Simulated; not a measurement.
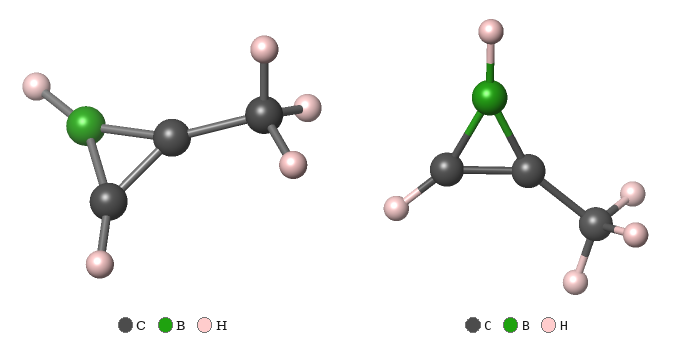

Both panels show the same species.

The geometry was computed by an optimisation with PBE0-D4/def2-TZVP. No frequency run is at hand to confirm it as a minimum.

**Which formula does it have?**

C₃H₅B, 9 atoms: 3 carbon, 5 hydrogen and 1 boron.

**How many atoms are distinct by symmetry?**

8: 1 C, 1 C, 1 C, 1 B, 1 H, 2 H, 1 H, 1 H.

**Give the symmetry (Schoenflies symbol).**

Cs.

**How many bonds of each kind are drawn?**

4 C–H, 2 C–C, 2 C–B, 1 B–H. Sticks follow a distance rule.

The PBE0-D4/def2-TZVP run behind this (9 atoms in its input) needed 21 s on 2 threads of Arm Neoverse V1. The host was shared with other jobs. The program was a development build.
